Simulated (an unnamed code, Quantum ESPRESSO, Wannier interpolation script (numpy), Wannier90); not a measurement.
# 1T BiSCl monolayer: Hall conductivities by two programs, part 2 of 2

Aim: run one cell of 1T BiSCl monolayer through two programs and see how far the Hall conductivities agree.

unnamed code, and Quantum ESPRESSO with Wannier90; PBE, plane waves, spinors with spin–orbit coupling; Wannier interpolation.

So far. Step 7 (Berry-phase sums): On the meshes from coarse to fine the spin Hall component z:xy at 300 K reads -0.013, -0.014 and -0.014 (hbar/e) e²/h. The value is small. Step 8 (Self-consistent run, Quantum ESPRESSO): The run, held to time reversal, converged; its Fermi energy lies at -1.81 eV on this program's zero.

### Step 9. Non-self-consistent run

Level of this step: PBE plane-wave DFT on spinors with spin-orbit coupling, PseudoDojo norm-conserving fully relativistic potentials (Quantum ESPRESSO).

This interface needs every point of a uniform mesh, without symmetry, and many empty states for the outer window.

Input file nscf.in:

```
&control
  calculation = 'nscf', prefix = 'w', outdir = './tmp', pseudo_dir = './pseudo', verbosity = 'low'
/
&system
  ibrav = 0, nat = 3, ntyp = 3
  ecutwfc = 56
  occupations = 'smearing', smearing = 'fd', degauss = 0.003675
  nbnd = 91
  noncolin = .true., lspinorb = .true.
  nosym = .true., noinv = .true.
/
&electrons
  conv_thr = 1e-09, mixing_beta = 0.4, mixing_mode = 'plain', electron_maxstep = 100, diago_full_acc = .true.
/
CELL_PARAMETERS angstrom
 4.06806011 0.00000000 0.00000000
 -2.03403006 3.52304340 0.00000000
 0.00000000 0.00000000 15.90000000
ATOMIC_SPECIES
 Bi 1.0 Bi.upf
 S 1.0 S.upf
 Cl 1.0 Cl.upf
ATOMIC_POSITIONS crystal
 Bi -0.00000000 0.00000000 0.50715044
 S 0.33333333 0.66666667 0.59654711
 Cl 0.66666667 0.33333333 0.39630245
K_POINTS crystal
16
 0.0000000000 0.0000000000 0.0000000000 0.06250000
 0.0000000000 0.2500000000 0.0000000000 0.06250000
 0.0000000000 0.5000000000 0.0000000000 0.06250000
 ... (the rest of the uniform mesh)
```

Run with:

```bash
$ OMP_NUM_THREADS=1 mpirun -n 4 pw.x -nk 4 -in nscf.in > nscf.out
```

Log:

```text
[excerpt: banner, timings and solver notes left out]
[banner, memory and clock lines left out]
     bravais-lattice index     =            0
     lattice parameter (alat)  =       7.6875  a.u.
     unit-cell volume          =    1537.7973 (a.u.)^3
     number of atoms/cell      =            3
     number of atomic types    =            3
     number of electrons       =        28.00
     number of Kohn-Sham states=           91
     kinetic-energy cutoff     =      56.0000  Ry
     charge density cutoff     =     224.0000  Ry
[...]
9.9549   9.9680  10.2252  10.2305  10.5810  10.6013  10.6964  10.7069
    10.7686  10.7994  11.2777  11.2922  11.6095  11.6221  11.9778  12.0106
    12.1360  12.1990  12.5415  12.5776  12.6883  12.7758  12.8341  12.9123
    13.7093  13.7273  14.1673  14.2558  14.3316  14.3497  14.8118  14.8334
    15.3703  15.4409  15.5777
     the Fermi energy is    -1.8660 ev
     (compare with:    -1.8091 eV, computed in scf)
     XML data file, pseudopotentials, collected wavefunctions
```

### Step 10. The interface to Wannier90

Overlaps between neighbouring points give spreads and the position operator; the spin matrices serve the spin current.

Input file pw2wan.in:

```
&inputpp
  outdir = './tmp', prefix = 'w', seedname = 'w'
  write_mmn = .true., write_amn = .true., write_spn = .true., spn_formatted = .true.
/
```

Run with:

```bash
$ OMP_NUM_THREADS=1 mpirun -n 4 pw2wannier90.x -in pw2wan.in > pw2wannier90.out
```

Log:

```text
[excerpt: banner, timings and solver notes left out]
[banner, memory and clock lines left out]
     Reading nscf_save data
     ./tmp/w.save/
     IMPORTANT: XC functional enforced from input :
     Exchange-correlation= PBE
                           (   1   4   3   4   0   0   0)
     Any further DFT definition will be discarded
     Please, verify this is what you really want
     Reading collected, re-writing distributed wavefunctions
      Spin CASE ( non-collinear )
  Wannier mode is: standalone
  -----------------
  *** Reading nnkp
  -----------------
[...]
0.000000    0.000000    1.982194  1  1  1    1.000000
[... cut ...]
  *** Compute  A projections
  Number of local k points =       16
  AMN calculated
  ---------------
  *** Compute  M
  ---------------
  Number of local k points =       16
  MMN calculated
  ------------------
  *** Compute  Spin
  ------------------
  Number of local k points =       16
  SPIN calculated
  *** Orbital terms are not computed
  *** SHC terms are not computed
  ----------------
  *** Write bands
  ----------------
  *** Plot info is not printed
  *** Parity info is not printed
  ------------
  *** Stop pp
  ------------
     Internal routines:
     Internal routines:
```

### Step 11. Wannier90

The subspace is chosen for smoothness across the zone with the frozen states kept; with no localisation steps the functions are the projections of the trial orbitals on that subspace.

Input file w.win:

```
num_wann = 24
num_bands = 81
exclude_bands = 1-10
dis_win_max = 15.08
dis_froz_max = 1.44
dis_num_iter = 100
dis_conv_tol = 1e-7
dis_mix_ratio = 0.8
num_iter = 0
conv_tol = 1e-6
conv_window = 4
num_print_cycles = 50
guiding_centres = true
spinors = true
spn_formatted = true
write_u_matrices = true
begin projections
f=-0.000000,0.000000,0.507150:s;p
f=0.333333,0.666667,0.596547:s;p
f=0.666667,0.333333,0.396302:s;p
end projections
begin unit_cell_cart
ang
 4.06806011 0.00000000 0.00000000
 -2.03403006 3.52304340 0.00000000
 0.00000000 0.00000000 15.90000000
end unit_cell_cart
begin atoms_frac
Bi -0.00000000 0.00000000 0.50715044
S 0.33333333 0.66666667 0.59654711
Cl 0.66666667 0.33333333 0.39630245
end atoms_frac
mp_grid = 4 4 1
begin kpoints
 0.0000000000 0.0000000000 0.0000000000
 0.0000000000 0.2500000000 0.0000000000
 0.0000000000 0.5000000000 0.0000000000
 ... (the rest of the uniform mesh)
end kpoints
```

Run with:

```bash
$ OMP_NUM_THREADS=1 mpirun -n 4 wannier90.x w > wannier90.out
```

Log:

```text
[excerpt: banners, tables of k-points and intermediate centres left out]
                                    SYSTEM
                                    ------
                              Lattice Vectors (Ang)
                    a_1     4.068060   0.000000   0.000000
                    a_2    -2.034030   3.523043   0.000000
                    a_3     0.000000   0.000000  15.900000
                   Unit Cell Volume:     227.87804  (Ang^3)
                        Reciprocal-Space Vectors (Ang^-1)
                    b_1     1.544516   0.891727  -0.000000
[...]
 All done: wannier90 exiting
```

This step gave:

| Quantity | Value |
| --- | --- |
| gauge-invariant spread | 24.60 Å² |
| diagonal spread | 0.01686 Å² |
| off-diagonal spread | 12.02 Å² |
| total spread | 36.63 Å² |

Interpolated by postw90 (geninterp) along a path through the zone, the model misses the run's bands near the Fermi energy by 13 meV r.m.s. (44 meV at most).

### Step 12. Sums over the zone

The same sums are made on Wannier90's model.

A script takes Wannier90's subspace and gauge as they are, with no iterations of its own, and reads the exact spin matrices. Pairs of states closer than 0.02 eV are damped in the spin and orbital sums (the key broadening serves the optics alone). Meshes are rounded to multiples of the Wannier mesh, and the results are averaged over the point group, which imposes its zeros and equalities. The cell holds 15.9 Å along the normal, vacuum included. Logs give S/cm of that cell; tables and results give the sheet's conductance, and components with a current or field along the normal have no meaning.

Input file berry.in:

```
seed = w
model = wannier90
reduce_mesh = true
fermi_energy = -1.86144
temperature = 300
threads = 4
meshes = 48 48 1  100 100 1  148 148 1
outer_window = -16.9 15.08
frozen_window = -16.9 1.44
broadening = 0.05
plane = -0.5 -0.5 -0.0  1 0 0  0 1 0
plane_points = 61
```

Run with:

```bash
$ python berry.py berry.in
```

Log:

```text
Wannier interpolation of Berry-phase quantities

 bands 81, functions 24, k-points 16 (4 4 1), neighbours 8
 states in the outer window: 68 to 80; frozen: 20 to 22
 subspace: Omega_I = 24.6005 A^2 [...]; least singular value of the projections 5.95e-01; [...]; share on the trial orbitals 0.9688
 total spread 36.6336 A^2
   n      centre (A)                     spread (A^2)
   1    0.0000    0.0000    8.0670     1.4364
   2    0.0000    0.0000    8.0670     1.4364
   3    0.0000    0.0000    8.1201     2.4861
   4    0.0000    0.0000    8.1201     2.4861
   5    0.0000    0.0593    8.0817     2.4089
   6    0.0000    0.0593    8.0817     2.4089
[...]
sums are averaged over 12 operations of the point group (6 with time reversal)
 model ready after 0 s

 anomalous Hall conductivity at the Fermi level (S/cm)
   mesh            T = 0: yz          zx          xy    |  T: yz          zx          xy       seconds   points summed
   48   48    1          0.0         0.0         0.0  |         0.0         0.0         0.0       0.6      2304
  100  100    1          0.0         0.0         0.0  |         0.0         0.0         0.0       0.3      1040
  148  148    1          0.0         0.0         0.0  |         0.0         0.0         0.0       0.6      2128
 mesh 48 48 1: spin Hall z:xy x:yz y:zx       4.7       3.5       5.0; orbital      35.9      33.5      54.0; Nernst   0.000   0.000   0.000
 mesh 100 100 1: spin Hall z:xy x:yz y:zx       4.7       3.5       5.0; orbital      35.9      33.5      54.0; Nernst   0.000   0.000   0.000
 mesh 148 148 1: spin Hall z:xy x:yz y:zx       4.7       3.5       5.0; orbital      35.9      33.5      54.0; Nernst   0.000   0.000   0.000
 largest part removed by the averaging on the shifted mesh 48 48 1 (noise of model and mesh): ahc 0, shc 0, ohc 0

 at the Fermi level, T = 300 K: states below 18.000, density of states 0.000 /eV a cell
[...]
plasma energies xx yy zz (eV):    0.000    0.000    0.000
[...]
spin Hall conductivity ((hbar/e) S/cm); rows current, columns field
   x         0.8        0.0        0.0
             0.0       -0.8        3.5
             0.0       -5.0        0.0
   y         0.0       -0.8       -3.5
            -0.8        0.0        0.0
             5.0        0.0        0.0
   z         0.0        4.7        0.0
            -4.7        0.0        0.0
             0.0        0.0        0.0
 orbital (atom-centred) Hall conductivity ((hbar/e) S/cm); rows current, columns field
   x         5.4        0.0        0.0
             0.0       -5.4       33.5
             0.0      -54.0        0.0
   y         0.0       -5.4      -33.5
            -5.4        0.0        0.0
            54.0        0.0        0.0
   z         0.0       35.9        0.0
           -35.9        0.0        0.0
             0.0        0.0        0.0
[...]
curvature map on 61 x 61 points: largest |Omega| x y z (A^2)        1.7        1.7        2.5

 done after 3 s
```

Run time: 3.5 s. Hardware: 4 threads; peak memory 0.12 GiB; 7.8 s of CPU time.

The model follows the run's bands within 2.15 eV of the Fermi energy to 13 meV r.m.s. and 44 meV at worst, inside the 50 and 400 meV that were set as limits.

On the meshes from coarse to fine the spin Hall component z:xy at 300 K reads 0.019, 0.019 and 0.019 (hbar/e) e²/h. The value is small.

### Step 13. Side by side

Potentials: norm-conserving in the unnamed code, norm-conserving in Quantum ESPRESSO (PseudoDojo in both, but not the same files for Bi). Cutoffs 720 and 761.9 eV, self-consistent meshes 6×6×1 and 6×6×1, smearing 0.05 and 0.05 eV.

```tsv
quantity	unnamed code	Quantum ESPRESSO
spin Hall conductivity ((hbar/e) e²/h)	-0.014	0.019
miss along the path near the Fermi energy, r.m.s. (eV)	0.01299	0.0134
```

The runs together. Spin Hall conductivity against shift of the Fermi energy, zero at the neutral filling; values in (hbar/e) e²/h:

```tsv
shift of the Fermi energy (eV)	unnamed code	Quantum ESPRESSO
-1.4	0.0140	0.0260
-1.2	-0.529	-0.516
-1.0	-0.616	-0.591
-0.8	-0.036	-0.018
-0.6	0.251	0.236
-0.4	-0.013	0.019
-0.2	-0.014	0.019
0.0	-0.014	0.019
0.2	-0.014	0.019
0.4	-0.014	0.019
0.6	-0.0610	-0.0350
0.8	-0.182	-0.158
1.0	-0.099	-0.08
1.2	0.0290	0.0570
1.4	0.249	0.289
```

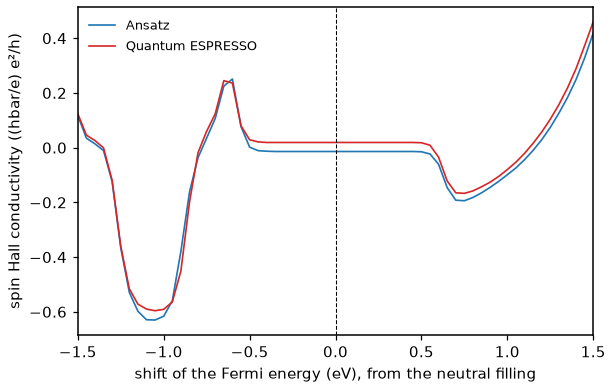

Spin Hall conductivity against shift of the Fermi energy.

### Step 14. What came out

| Item | Value |
| --- | --- |
| spin Hall conductivity, the unnamed code | -0.014 (hbar/e) e²/h |
| spin Hall conductivity, Quantum ESPRESSO | 0.019 (hbar/e) e²/h |
| direct gap between filled and empty bands | open |
| Z₂ index of the sheet | 0 |

**Reading.** At the Fermi energy the spin Hall values are small in both programs, -0.014 and 0.019. The Z₂ index is 0: no edge states are protected by time reversal. Both models are summed by one script on like meshes, so this tests the states and the Wannier functions, not the sum. The spin operators differ too: projected for the unnamed code, exact for Quantum ESPRESSO. The orbital Hall values in the logs, 0.141 and 0.147, use the same shells but different trial orbitals. Only the intrinsic part is computed; wherever there are carriers, scattering adds side-jump and skew parts of either sign.

[Logs and program files are shortened in this print: banners, set-up blocks, solver, clock and traceback lines can be left out without a mark of their own.]

[Logs are printed without paths, hosts, clocks, repeated set-up lines and the standing remarks that a program may print on its own settings, such as how far it seeks lower states.]

[Hosts, paths, dates, database ids (printed as entryN), source tags and the programs' standing remarks are cut or masked in the printed files.]

[Where a cell is said to come from a database of computed structures, the database is the Materials Project.]

[Lattice constants of own cells that a recipe calls measured were typed without a cited source.]

[This study's Quantum ESPRESSO runs used version 7.5.]
